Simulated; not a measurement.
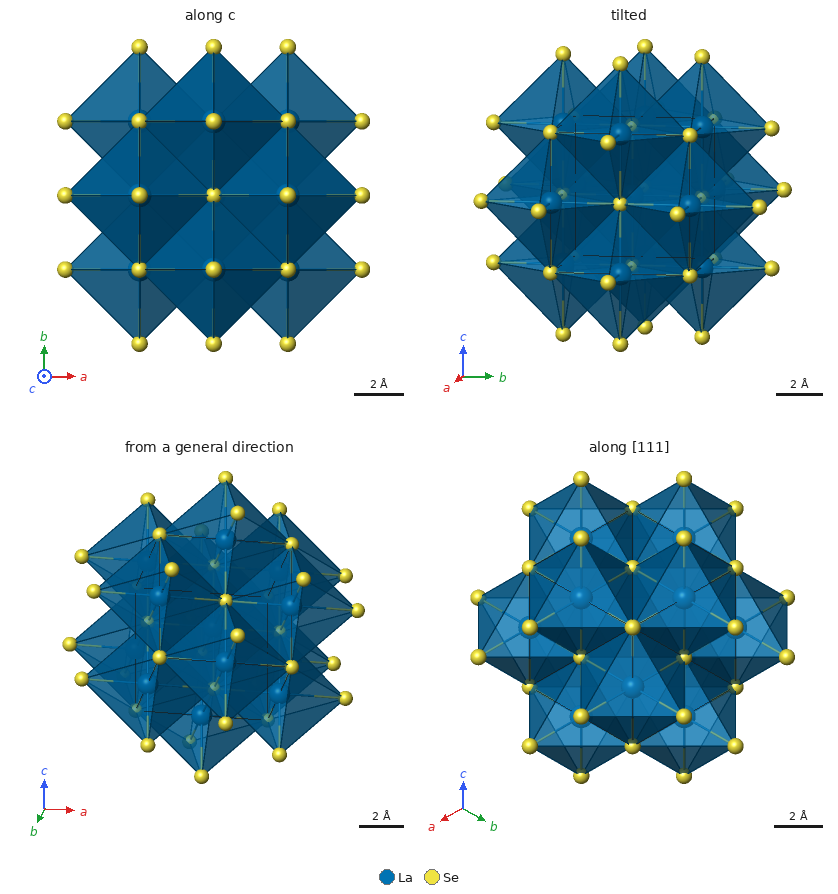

Figure: polyhedral view along the c axis, slightly off an axis, from a general direction and along [111]. One conventional unit cell is outlined, and atoms on its boundary appear in each equivalent place. Some atoms of the next cells are drawn as well.

Lattice: a = 6.15 Å, b = 6.15 Å, c = 6.15 Å, α = 90.00°, β = 90.00°, γ = 90.00°.

The composition is LaSe.

Give the crystal system and centring.

Answer. Face-centred cubic.

Name the space group.

Answer. Fm-3m (No. 225), with La on 4b and Se on 4a.

Which known structure type is this?

Answer. Rock salt (NaCl type).

What lies around La?

Answer. Each La has six Se in an octahedral arrangement at about 3.1 Å.

Describe the connectivity.

Answer. The bonds build a three-dimensional framework.

Name the polyhedra and say how they connect.

Answer. The polyhedra are LaSe6 octahedra; they share corners and edges.

The structure was taken from a structure type known for this compound. Earlier steps of the study may have refined or changed the cell and positions. The program was used for an electronic-structure calculation on it.

Timing: the PBE single point with spin-orbit coupling behind this (2 atoms in its input) needed 2.9 s (wall time) on 4 threads of Intel Xeon Platinum 8488C (Sapphire Rapids), with a peak memory of 0.7 GiB. The host was shared, so the time is rough. The program was a development build.
